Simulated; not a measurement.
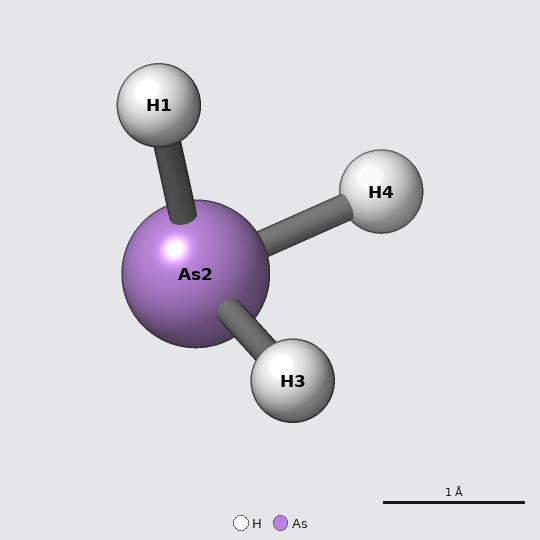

The view is orthographic, and the bar gives the scale. The geometry was computed by an optimisation with PBE0-D4/def2-TZVP.

Reconstruct the coordinates (Å) as seen: x to the right, y up, z towards the viewer, origin at the mean of the atomic positions.

```xyz
4
AsH3
H   -0.70   0.94   0.52
As  -0.44  -0.26  -0.38
H    0.25  -1.02   0.74
H    0.88   0.33  -0.87
```

Time and hardware: a run of the PBE0-D4/def2-TZVP relaxation behind this (4 atoms in its input) took 0.85 s of wall time on 8 threads of Arm Neoverse V2. The host was shared with other jobs. The program was a development build.
